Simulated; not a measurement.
## Surface bands of Ba(100), 11 layers

Aim: the slab bands of Ba(100), 11 layers, with their weight on the outer layers.

Main program and level: unnamed code; plane-wave DFT, PBE, built-in PAW, in the first sound run; inputs show where later runs differ.

## Step 1: The structure

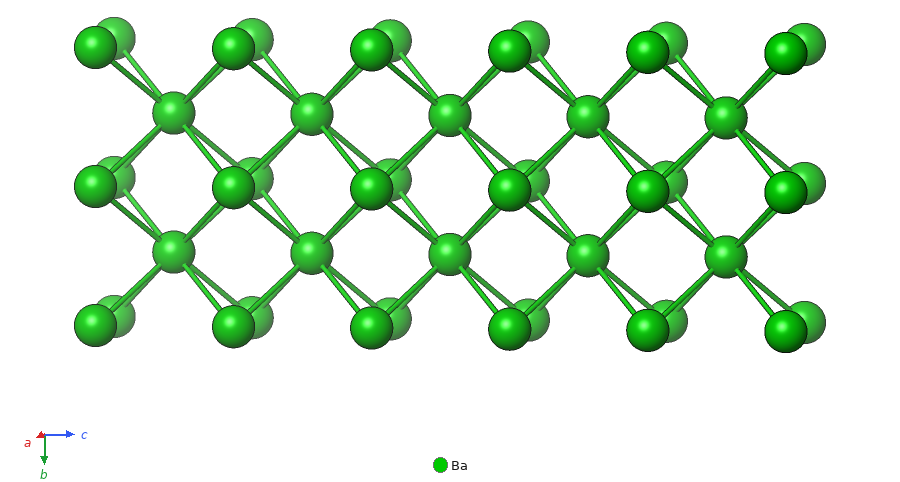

The cell as given, from the side, with the c axis across the page (barium green). 1×2×1 cells are drawn. Some periodic images of atoms are drawn too.

The cell holds 11 atoms: 11 Ba. Its edges and angles: a = 5.020 Å, b = 5.020 Å, c = 43.100 Å, α = 90.0°, β = 90.0°, γ = 90.0°. Vacuum lies along c.

## Step 2: Relaxing the slab

The structure is relaxed first, because levels and dipoles at a surface follow the positions of the outer atoms.

File input.yaml:

```yaml
crystal:
  lattice:
    - [5.02, 0.0, 0.0]
    - [0.0, 5.02, 0.0]
    - [0.0, 0.0, 43.1]
  atoms:
    - { symbol: Ba, position: [0.0, 0.0, 0.2088167053] }
    - { symbol: Ba, position: [0.5, 0.5, 0.2670533643] }
    - { symbol: Ba, position: [0.0, 0.0, 0.3252900232] }
    - { symbol: Ba, position: [0.5, 0.5, 0.3835266821] }
    - { symbol: Ba, position: [0.0, 0.0, 0.4417633411] }
    - { symbol: Ba, position: [0.5, 0.5, 0.5] }
    - { symbol: Ba, position: [0.0, 0.0, 0.5582366589] }
    - { symbol: Ba, position: [0.5, 0.5, 0.6164733179] }
    - { symbol: Ba, position: [0.0, 0.0, 0.6747099768] }
    - { symbol: Ba, position: [0.5, 0.5, 0.7329466357] }
    - { symbol: Ba, position: [0.0, 0.0, 0.7911832947] }
kpoints:
  mp_grid: { grid: [8, 8, 1] }
hamiltonian:
  xc: pbe
scf:
  occupations: { method: fermi_dirac, width: 0.1 }
  convergence: { dr2_threshold: 1.0e-08 }
efield:
  axis: 3
  dipole_correction: true
  ramp_position: 0.97
  ramp_width: 0.06
relax:
  f_tol: 0.01
  max_steps: 60
  constraints: [{ sites: [3, 4, 5, 6, 7] }]
output:
  write_potential: true
  write_density: true
  volumetric_format: npy
```

On the command line:

```bash
> dft run input.yaml --threads 4 --pin off --max-ram 6144MiB --backend cpu --events-out ev --progress --plain --runs-dir out
```

Numbers of over 12 decimals in the logs are rounded to 6 here.

The log of the run:

```text
Engine: dft, aarch64-unknown-linux-gnu
Pseudopotentials: kind: paw
Pseudopotential: Ba, paw, valence charge 10, recommended cutoff 420 eV (normal), Ba.paw
Functional definition: PBE
  parameter kappa = 0.804
  parameter beta = 0.066725
  exchange = pbe_x(kappa = kappa, mu = beta*pi^2/3)
  correlation = pbe_c(beta = beta)
Crystal: 11 atoms, lattice volume = 1086.137 Å³
Basis set: ecut = 420 eV, 21269 PW (Γ), exchange–correlation on 72×72×600 points (8 copies of the dense FFT grid, shifted against one another)
Bands: 66, of which v1, the nominal top of the filled ones, is band 55 counted from 1 (54 counted from 0)
Symmetry: 8 space group operations
k-points: 15 of 64
Non-local potential: Ba, projectors of the file, l = 0: 3, l = 1: 2, l = 2: 2, l = 3: 2
PAW form: soft (Blöchl's): semilocal exchange-correlation on the pseudo side does not see the compensation charge
PAW one-centre angular grid: Ba, 194 points (default); XC on 64 Gauss nodes
Initial density: superposition of atomic densities (neutral atoms: chi_scale 0, normalization atom), corrected by the library's trained network
Initial wavefunctions: pseudopotential atomic-orbital guess
Functional: x = pbe(κ = 0.804, μ = 0.219515), c = pbe(β = 0.066725)
SCF iter   1: F=—  HF=-65444.183048 eV  |F-HF|=—  |Δ(HF+E_count)|=         —  Δρ=9.47e-4  dr2=2.47e-1  ethr=1.77e-3  p=0.000 e·Å  D=4.80e-14 V/Å  ΔV_dip=-0.00 eV  dr2_dipole=5.63e-9  V_vac-E_F(+/−)=2.32/2.32 eV  ⟨swp⟩=16.8  Hψ=17179  notcnv=0  defer=1
efield: sawtooth ramp at fractional position 0.9700 (set: `efield.ramp_position`, or a place that a band, a saddle search or an elastic batch's reference lends), width 0.0600; the density the first Hamiltonian is built on has a dipole p = 0.000 e·Å; the dipole correction subtracts the counter field D = 4.80e-14 V/Å, which shifts the + side's vacuum level by -0.00 eV against the − side's; the planar-averaged density in the ramp window peaks in size at 2.4e-5 e/Å³
automatic band count: the SCF goes on with 77 bands, as 66 were too few: the levels above may hold too much charge
preconditioner: auto → LDOS  [metal: Δε(μ)=0.030 eV  Ē_g=1.593 eV  σ=0.100 eV  W_gap=0.07  n_scr=128 (ndim 8)  ℏωp=5.3 eV  f_vac=0.314  D(μ)=15.63/eV (n_scr^D=74)  β→1.0]
SCF iter   2: F=—  HF=-65444.179027 eV  |F-HF|=—  |Δ(HF+E_count)|=   4.02e-3  Δρ=3.26e-4  dr2=1.04e-2  ethr=2.24e-4  p=0.000 e·Å  D=1.50e-7 V/Å  ΔV_dip=-0.00 eV  dr2_dipole=3.94e-11  V_vac-E_F(+/−)=2.35/2.35 eV  ⟨swp⟩=1.9  Hψ=1507  notcnv=0
SCF iter   3: F=—  HF=-65444.179852 eV  |F-HF|=—  |Δ(HF+E_count)|=   8.25e-4  Δρ=1.10e-4  dr2=5.45e-4  ethr=9.43e-6  p=-0.000 e·Å  D=-4.70e-7 V/Å  ΔV_dip=0.00 eV  dr2_dipole=3.81e-9  V_vac-E_F(+/−)=2.36/2.36 eV  ⟨swp⟩=2.9  Hψ=1552  notcnv=0
SCF iter   4: F=—  HF=-65444.179955 eV  |F-HF|=—  |Δ(HF+E_count)|=   1.03e-4  Δρ=5.27e-5  dr2=1.38e-4  ethr=4.95e-7  p=0.000 e·Å  D=1.23e-7 V/Å  ΔV_dip=-0.00 eV  dr2_dipole=3.43e-10  V_vac-E_F(+/−)=2.36/2.36 eV  ⟨swp⟩=2.0  Hψ=1996  notcnv=0
SCF iter   5: F=—  HF=-65444.179958 eV  |F-HF|=—  |Δ(HF+E_count)|=   2.97e-6  Δρ=1.15e-5  dr2=3.93e-6  ethr=1.25e-7  p=-0.000 e·Å  D=-7.76e-8 V/Å  ΔV_dip=0.00 eV  dr2_dipole=9.21e-11  V_vac-E_F(+/−)=2.36/2.36 eV  ⟨swp⟩=2.0  Hψ=1801  notcnv=0
SCF iter   6: F=—  HF=-65444.179950 eV  |F-HF|=—  |Δ(HF+E_count)|=   7.81e-6  Δρ=4.38e-6  dr2=4.01e-7  ethr=3.58e-9  p=-0.000 e·Å  D=-1.38e-8 V/Å  ΔV_dip=0.00 eV  dr2_dipole=3.93e-12  V_vac-E_F(+/−)=2.36/2.36 eV  ⟨swp⟩=2.5  Hψ=2040  notcnv=0
SCF iter   7: F=—  HF=-65444.179950 eV  |F-HF|=—  |Δ(HF+E_count)|=   1.37e-9  Δρ=9.53e-7  dr2=2.47e-8  ethr=3.65e-10  p=0.000 e·Å  D=1.57e-8 V/Å  ΔV_dip=-0.00 eV  dr2_dipole=1.93e-14  V_vac-E_F(+/−)=2.36/2.36 eV  ⟨swp⟩=2.1  Hψ=1960  notcnv=0
SCF iter   8: F=-65444.179950 eV  HF=-65444.179950 eV  |F-HF|=4.39e-9  |Δ(HF+E_count)|=   5.49e-9  Δρ=4.06e-7  dr2=6.69e-9  ethr=9.09e-12  p=-0.000 e·Å  D=-2.78e-9 V/Å  ΔV_dip=0.00 eV  dr2_dipole=8.30e-13  V_vac-E_F(+/−)=2.36/2.36 eV  ⟨swp⟩=10.7  Hψ=8226  notcnv=0
SCF 1 converged in 8 iterations: F = -65444.179950 eV  dr2 = 6.69e-9
  Residual-converged pass: ⟨swp⟩=1.1  Hψ=1216  notcnv=0  max |occ|·‖R‖ = 7.1e-9 eV (tolerance 1.0e-8 eV)  dr2=6.69e-9  dr2_onsite=6.01e-11  max |Δocc| = 8.4e-10
  greatest PAW one-centre occupation: 0.959 electrons in one spin orbital (limit 2), on the Ba atom at site 10 (counted from 0), in its partial waves of l = 0
relax step   1: F+E_penalty+E_count = -65444.17994989 eV  Δ(F+E_penalty+E_count) = +0.000e0 eV  max|allowed force component| = 1.189e-1 eV/Å  Δτ_max = 0.0000 Å  (8 SCF iters, accepted)
Bands: 77, of which v1, the nominal top of the filled ones, is band 55 counted from 1 (54 counted from 0)
Initial density: handed on by an earlier stage of this run
Initial wavefunctions: those handed on with the density
iter 1 solved again at ethr=1.50e-5 eV; its pass at ethr=3.10e-3 eV (dr2=1.65e-2 eV) is discarded
SCF iter   1: F=—  HF=-65444.188072 eV  |F-HF|=—  |Δ(HF+E_count)|=         —  Δρ=2.76e-4  dr2=1.48e-2  ethr=1.50e-5  p=-0.000 e·Å  D=-2.78e-9 V/Å  ΔV_dip=0.00 eV  dr2_dipole=1.32e-10  V_vac-E_F(+/−)=2.36/2.36 eV  ⟨swp⟩=2.0  Hψ=3183  notcnv=0
efield: sawtooth ramp at fractional position 0.9700 (set: `efield.ramp_position`, or a place that a band, a saddle search or an elastic batch's reference lends), width 0.0600; the density the first Hamiltonian is built on has a dipole p = -0.000 e·Å; the dipole correction subtracts the counter field D = -2.78e-9 V/Å, which shifts the + side's vacuum level by +0.00 eV against the − side's; the planar-averaged density in the ramp window peaks in size at 2.2e-6 e/Å³
preconditioner: auto → LDOS  [metal: Δε(μ)=0.022 eV  Ē_g=1.590 eV  σ=0.100 eV  W_gap=0.05  n_scr=128 (ndim 8)  ℏωp=5.3 eV  f_vac=0.313  D(μ)=15.27/eV (n_scr^D=72)  β→1.0]
SCF iter   2: F=—  HF=-65444.187207 eV  |F-HF|=—  |Δ(HF+E_count)|=   8.65e-4  Δρ=7.30e-5  dr2=5.94e-4  ethr=1.34e-5  p=-0.000 e·Å  D=-1.87e-8 V/Å  ΔV_dip=0.00 eV  dr2_dipole=7.61e-11  V_vac-E_F(+/−)=2.36/2.36 eV  ⟨swp⟩=1.2  Hψ=1158  notcnv=0
SCF iter   3: F=—  HF=-65444.187252 eV  |F-HF|=—  |Δ(HF+E_count)|=   4.50e-5  Δρ=2.07e-5  dr2=1.36e-5  ethr=5.40e-7  p=0.000 e·Å  D=3.20e-7 V/Å  ΔV_dip=-0.00 eV  dr2_dipole=2.19e-11  V_vac-E_F(+/−)=2.36/2.36 eV  ⟨swp⟩=2.0  Hψ=1385  notcnv=0
SCF iter   4: F=—  HF=-65444.187287 eV  |F-HF|=—  |Δ(HF+E_count)|=   3.52e-5  Δρ=9.11e-6  dr2=4.12e-6  ethr=1.23e-8  p=0.000 e·Å  D=9.46e-8 V/Å  ΔV_dip=-0.00 eV  dr2_dipole=1.29e-13  V_vac-E_F(+/−)=2.36/2.36 eV  ⟨swp⟩=2.5  Hψ=1902  notcnv=0
[...]
SCF iter   4: F=—  HF=-65444.191532 eV  |F-HF|=—  |Δ(HF+E_count)|=   4.72e-5  Δρ=2.77e-5  dr2=4.08e-5  ethr=2.85e-7  p=0.000 e·Å  D=4.24e-7 V/Å  ΔV_dip=-0.00 eV  dr2_dipole=1.22e-11  V_vac-E_F(+/−)=2.36/2.36 eV  ⟨swp⟩=2.1  Hψ=1424  notcnv=0
SCF iter   5: F=—  HF=-65444.191555 eV  |F-HF|=—  |Δ(HF+E_count)|=   2.30e-5  Δρ=6.80e-6  dr2=4.27e-6  ethr=3.71e-8  p=0.000 e·Å  D=1.73e-7 V/Å  ΔV_dip=-0.00 eV  dr2_dipole=5.57e-13  V_vac-E_F(+/−)=2.36/2.36 eV  ⟨swp⟩=2.0  Hψ=1855  notcnv=0
SCF iter   6: F=—  HF=-65444.191521 eV  |F-HF|=—  |Δ(HF+E_count)|=   3.35e-5  Δρ=2.37e-6  dr2=3.10e-7  ethr=3.88e-9  p=0.000 e·Å  D=4.71e-8 V/Å  ΔV_dip=-0.00 eV  dr2_dipole=8.19e-13  V_vac-E_F(+/−)=2.36/2.36 eV  ⟨swp⟩=2.1  Hψ=1405  notcnv=0
SCF iter   7: F=—  HF=-65444.191521 eV  |F-HF|=—  |Δ(HF+E_count)|=   6.18e-9  Δρ=6.62e-7  dr2=5.80e-8  ethr=2.82e-10  p=0.000 e·Å  D=1.75e-8 V/Å  ΔV_dip=-0.00 eV  dr2_dipole=7.91e-15  V_vac-E_F(+/−)=2.36/2.36 eV  ⟨swp⟩=2.3  Hψ=1839  notcnv=0
SCF iter   8: F=-65444.191521 eV  HF=-65444.191521 eV  |F-HF|=5.17e-9  |Δ(HF+E_count)|=   3.58e-9  Δρ=2.83e-7  dr2=7.43e-9  ethr=9.09e-12  p=0.000 e·Å  D=1.46e-9 V/Å  ΔV_dip=-0.00 eV  dr2_dipole=3.92e-13  V_vac-E_F(+/−)=2.36/2.36 eV  ⟨swp⟩=8.4  Hψ=7889  notcnv=0
SCF 3 converged in 8 iterations: F = -65444.191521 eV  dr2 = 7.43e-9
relax step   3: F+E_penalty+E_count = -65444.19152148 eV  Δ(F+E_penalty+E_count) = -4.275e-3 eV  max|allowed force component| = 9.703e-3 eV/Å  Δτ_max = 0.0473 Å  (8 SCF iters, accepted)
SCF iter   1: F=—  HF=-65444.191749 eV  |F-HF|=—  |Δ(HF+E_count)|=         —  Δρ=1.07e-4  dr2=3.40e-3  ethr=8.14e-5  p=0.000 e·Å  D=1.46e-9 V/Å  ΔV_dip=-0.00 eV  dr2_dipole=3.29e-13  V_vac-E_F(+/−)=2.36/2.36 eV  ⟨swp⟩=3.3  Hψ=1958  notcnv=0
efield: sawtooth ramp at fractional position 0.9700 (set: `efield.ramp_position`, or a place that a band, a saddle search or an elastic batch's reference lends), width 0.0600; the density the first Hamiltonian is built on has a dipole p = 0.000 e·Å; the dipole correction subtracts the counter field D = 1.46e-9 V/Å, which shifts the + side's vacuum level by -0.00 eV against the − side's; the planar-averaged density in the ramp window peaks in size at 2.6e-6 e/Å³
preconditioner: auto → LDOS  [metal: Δε(μ)=0.006 eV  Ē_g=1.589 eV  σ=0.100 eV  W_gap=0.01  n_scr=128 (ndim 8)  ℏωp=5.3 eV  f_vac=0.311  D(μ)=15.39/eV (n_scr^D=72)  β→1.0]
SCF iter   2: F=—  HF=-65444.191676 eV  |F-HF|=—  |Δ(HF+E_count)|=   7.29e-5  Δρ=2.34e-5  dr2=1.82e-5  ethr=3.09e-6  p=-0.000 e·Å  D=-3.15e-7 V/Å  ΔV_dip=0.00 eV  dr2_dipole=7.83e-12  V_vac-E_F(+/−)=2.35/2.35 eV  ⟨swp⟩=1.1  Hψ=1336  notcnv=0
SCF iter   3: F=—  HF=-65444.191718 eV  |F-HF|=—  |Δ(HF+E_count)|=   4.20e-5  Δρ=9.97e-6  dr2=4.26e-6  ethr=1.65e-8  p=-0.000 e·Å  D=-1.11e-7 V/Å  ΔV_dip=0.00 eV  dr2_dipole=3.28e-12  V_vac-E_F(+/−)=2.36/2.36 eV  ⟨swp⟩=3.0  Hψ=2166  notcnv=0
SCF iter   4: F=—  HF=-65444.191683 eV  |F-HF|=—  |Δ(HF+E_count)|=   3.45e-5  Δρ=6.09e-6  dr2=2.07e-6  ethr=3.87e-9  p=0.000 e·Å  D=1.02e-8 V/Å  ΔV_dip=-0.00 eV  dr2_dipole=1.28e-11  V_vac-E_F(+/−)=2.36/2.36 eV  ⟨swp⟩=2.1  Hψ=1900  notcnv=0
SCF iter   5: F=—  HF=-65444.191683 eV  |F-HF|=—  |Δ(HF+E_count)|=   1.43e-7  Δρ=1.63e-6  dr2=1.08e-7  ethr=1.88e-9  p=0.000 e·Å  D=2.16e-8 V/Å  ΔV_dip=-0.00 eV  dr2_dipole=1.68e-13  V_vac-E_F(+/−)=2.36/2.36 eV  ⟨swp⟩=2.5  Hψ=1874  notcnv=0
SCF iter   6: F=-65444.191683 eV  HF=-65444.191683 eV  |F-HF|=1.75e-9  |Δ(HF+E_count)|=  1.60e-10  Δρ=3.99e-7  dr2=5.17e-9  ethr=9.09e-12  p=0.000 e·Å  D=6.34e-9 V/Å  ΔV_dip=-0.00 eV  dr2_dipole=2.04e-16  V_vac-E_F(+/−)=2.36/2.36 eV  ⟨swp⟩=10.9  Hψ=8333  notcnv=0
SCF 4 converged in 6 iterations: F = -65444.191683 eV  dr2 = 5.17e-9
relax step   4: F+E_penalty+E_count = -65444.19168327 eV  Δ(F+E_penalty+E_count) = -1.618e-4 eV  max|allowed force component| = 2.073e-3 eV/Å  Δτ_max = 0.0132 Å  (6 SCF iters, accepted)
NSCF: frozen V_eff on 15 k-points
the band table was solved once a step of the walk had ended and its energy, with any forces and stress, was formed, with the checks that follow a solve (5323 applications of the Hamiltonian). They found nothing against the state; the energy, forces and stress were not computed again (output.eigenvalues in the input reference)
WARN: The output density's exchange-correlation potential varies sharply where the density is thin. Do not read a vacuum level from v_tot or v_xc, or from such a field of the output density. On a cell that repeats whose density bears no net charge and no dipole along the vacuum's axis use v_es (v_loc + v_h of the components); under efield.dipole_correction with no amplitude use v_es + v_field, which holds any externa [...]
SCF converged after 6 iterations
Free energy (F): -65444.191683 eV
Harris-Foulkes:  -65444.191683 eV  (|F-HF|=1.75e-9)
Internal energy: -65443.656736 eV  (E = F + TS)
E sigma→0 (E₀):  -65443.924210 eV
Entropy (-TS):   -0.534947 eV (-48.632 meV/atom)
Fermi energy:    2.936841 eV
Dipole field:    D = 0.000000 V/Å  (p = 0.000000 e·Å, saw-weighted, corrected)
Work function:   Φ+ = 2.3575 eV   Φ− = 2.3575 eV
Levels:          The Fermi level and band energies are counted from a zero that moves with the ramp; work functions are not
--- Per-component energies (eV) ---
  E_band       = -1263.457135
  E_kinetic    = 1827.380031
  E_local      = -44740.185547  (includes V_loc(G=0)·N_el)
  E_nonlocal   = 627.673155
  E_hartree    = 21440.547562
  E_xc         = -1829.263403
  E_vxc        = -1466.126388  (∫ρ·V_xc dr)
  E_paw        = -57483.918970  (= ΣΔE_a)
  E_vpaw       = -393.298022  (= ΣTr[D̂ρ^β])
  E_aug_tail   = -0.000019  (compensation charges beyond the density's cutoff)
  E_efield     = 0.000000  (sawtooth field / dipole correction)
  E_vefield    = 0.000000  (∫n·V_field dr)
  E_ewald      = 14714.110456
  E_smearing   = -0.534947  (= −TS)
  E_closure    = -0.000000  (closes the sum)
  Σ components = -65444.191683   (vs F -65444.191683, Δ=0.00e0)
--- Forces (eV/Å), atoms counted from 1 ---
  atom   1  Ba     0.00000000     0.00000000     0.00137421
  atom   2  Ba     0.00000000     0.00000000     0.00159596
  atom   3  Ba    -0.00000000     0.00000000    -0.00207300
  atom   4  Ba    -0.00000000     0.00000000    -0.00692120
  atom   5  Ba    -0.00000000     0.00000000     0.00391014
  atom   6  Ba     0.00000000     0.00000000     0.00000006
  atom   7  Ba     0.00000000     0.00000000    -0.00391055
  atom   8  Ba    -0.00000000     0.00000000     0.00692144
  atom   9  Ba     0.00000000     0.00000000     0.00207297
  atom  10  Ba     0.00000000     0.00000000    -0.00159602
  atom  11  Ba     0.00000000     0.00000000    -0.00137404
  max |Σ_I F_I| component: 3.47e-8 eV/Å
--- Band table (eV; the first three rows and the last of 15) ---
  k-point 0: bands = [... 51 lower, 2.4264, 2.4348, 2.5006, 2.5259, 2.5697, 2.6145, 2.6927, 2.9324, ... 18 higher]
  k-point 1: bands = [... 51 lower, 2.5057, 2.5249, 2.5573, 2.6018, 2.6455, 2.6652, 2.7817, 2.9892, ... 18 higher]
  k-point 2: bands = [... 51 lower, 2.5548, 2.6699, 2.6777, 2.7012, 2.7431, 2.8653, 3.0408, 3.2220, ... 18 higher]
  k-point 14: bands = [... 51 lower, 2.9385, 3.1520, 3.2863, 3.3418, 3.3418, 3.3432, 3.3432, 3.3653, ... 18 higher]
--- Relaxed structure (4 steps of the walk, 4 accepted, 0 SCFs on fresh bases) ---
  F+E_penalty+E_count = -65444.19168327 eV   max|allowed force component| = 2.073e-3 eV/Å
  atoms:
    - { symbol: Ba, position: [0, 0.0, 0.207668] }
    - { symbol: Ba, position: [0.500000, 0.500000, 0.268418] }
    - { symbol: Ba, position: [0, 0.0, 0.324856] }
    - { symbol: Ba, position: [0.500000, 0.500000, 0.383527] }
    - { symbol: Ba, position: [0.0, 0.0, 0.4417633411] }
    - { symbol: Ba, position: [0.500000, 0.500000, 0.5] }
    - { symbol: Ba, position: [0.0, 0.0, 0.5582366589] }
    - { symbol: Ba, position: [0.500000, 0.500000, 0.6164733179] }
    - { symbol: Ba, position: [0, 0.0, 0.675144] }
    - { symbol: Ba, position: [0.500000, 0.500000, 0.731582] }
    - { symbol: Ba, position: [0, 0.0, 0.792332] }
```

Elapsed: 4.4 min, on 4 threads of Arm Neoverse N1, shared host; peak memory 2.4 GiB; 18 min of CPU time.

Step by step:

```csv
step,energy less that of the first step (eV),largest force component (eV/Å)
1,0.0000,0.1189
2,-0.0073,0.0733
3,-0.0116,0.0097
4,-0.0117,0.0021
```

Forces are held to the 8 operations that the run works with; a distortion that breaks them can't arise in this run.

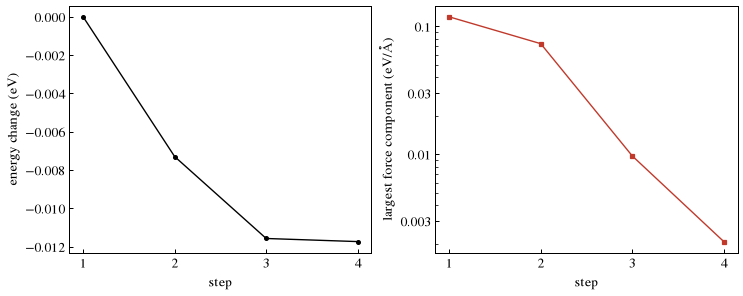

Energy and largest force along the relaxation.

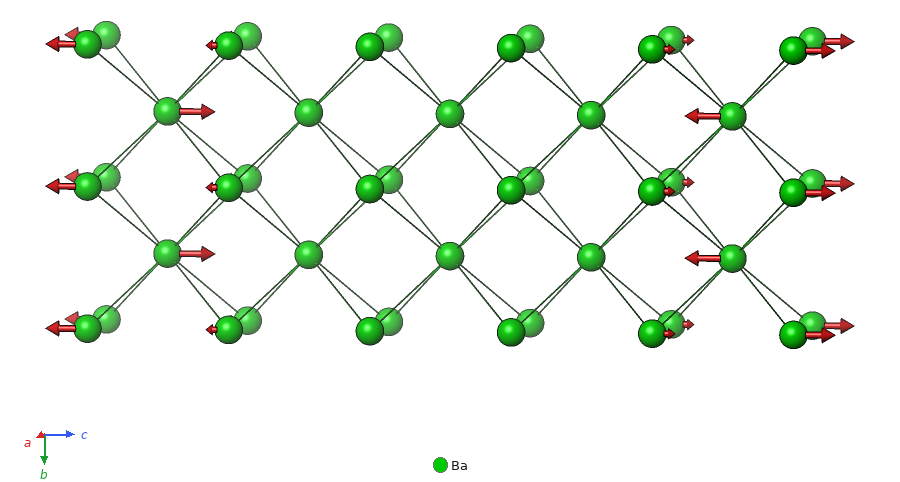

Displacements in the relaxation, exaggerated; the longest in the cell stands for 0.06 Å. 1×2×1 cells are drawn. Some periodic images of atoms are drawn too.

The atoms that moved most (Å):

```csv
atom,dx,dy,dz,length
Ba10,0.000,0.000,-0.059,0.059
Ba2,0.000,0.000,0.059,0.059
Ba1,0.000,0.000,-0.050,0.050
Ba11,0.000,0.000,0.050,0.050
Ba9,0.000,0.000,0.019,0.019
Ba3,0.000,0.000,-0.019,0.019
```

The relaxed structure:

```cif
data_structure
_symmetry_space_group_name_H-M 'P 1'
_symmetry_Int_Tables_number 1
_cell_length_a 5.0200
_cell_length_b 5.0200
_cell_length_c 43.1000
_cell_angle_alpha 90.000
_cell_angle_beta 90.000
_cell_angle_gamma 90.000
_cell_volume 1086.14
loop_
_atom_site_label
_atom_site_type_symbol
_atom_site_fract_x
_atom_site_fract_y
_atom_site_fract_z
_atom_site_occupancy
Ba1 Ba 0.00000 0.00000 0.20767 1
Ba2 Ba 0.50000 0.50000 0.26842 1
Ba3 Ba 0.00000 0.00000 0.32486 1
Ba4 Ba 0.50000 0.50000 0.38353 1
Ba5 Ba 0.00000 0.00000 0.44176 1
Ba6 Ba 0.50000 0.50000 0.50000 1
Ba7 Ba 0.00000 0.00000 0.55824 1
Ba8 Ba 0.50000 0.50000 0.61647 1
Ba9 Ba 0.00000 0.00000 0.67514 1
Ba10 Ba 0.50000 0.50000 0.73158 1
Ba11 Ba 0.00000 0.00000 0.79233 1
```

Numbers from this step:

- energy at zero smearing: -65443.9242 eV
- work function, upper face: 2.357 eV

The relaxation took 4 steps and lowered the energy by 0.012 eV; the largest force on the free atoms ends at 0.0021 eV/Å.

The work function of the upper face is 2.36 eV.

[end of part 1 of 3]

[Logs are printed without paths, hosts, clocks, repeated set-up lines and the standing remarks that a program may print on its own settings, such as how far it seeks lower states.]

[Hosts, paths, dates, database ids (printed as entryN), source tags and the programs' standing remarks are cut or masked in the printed files.]

[Maps of the electrostatic potential energy from the program leave out the sawtooth potential of an applied field or a dipole correction, so their vacuum need not be flat; planar profiles and work functions include it.]
